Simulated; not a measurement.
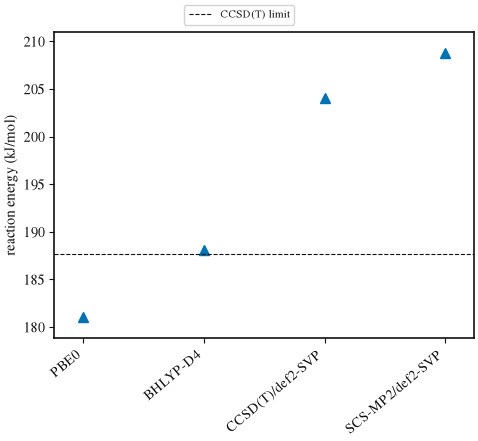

Electronic reaction energy of CH₇BOSSi (CSBO[SiH3]) + SiH₄S ([SiH3]S) → BSi₂H₇O ([SiH3]BO[SiH3]) + CH₄S₂ (CSS) (SMILES in brackets) at several levels (functionals in def2-TZVPP unless a basis is named), isolated molecules at PBE0-D4 triple-zeta geometries, minima by their frequencies, no zero-point or thermal terms. The line is frozen-core CCSD(T) at the basis limit (MP2 extrapolated from triple and quadruple zeta, plus CCSD(T) less MP2 in a smaller set). No dispersion term is added to PBE0. The distance of CCSD(T)/def2-SVP and SCS-MP2/def2-SVP to the limit includes basis error.

What do zero-point energy and temperature add?

Zero-point change −3.5 kJ/mol; at 298.15 K and 1 bar the CCSD(T) limit plus thermal terms gives an enthalpy of reaction of 184.4 and a free energy of 184.6 kJ/mol (harmonic PBE0-D4 modes, ideal gas).

Give the values.

| level | kJ/mol | less CCSD(T) limit |
| --- | --- | --- |
| PBE0 | 181.0 | −6.7 |
| BHLYP-D4 | 188.0 | 0.3 |
| CCSD(T)/def2-SVP | 204.1 | 16.4 |
| SCS-MP2/def2-SVP | 208.8 | 21.1 |
| CCSD(T) limit | 187.7 | 0.0 |

Note: one conformer of each flexible molecule.
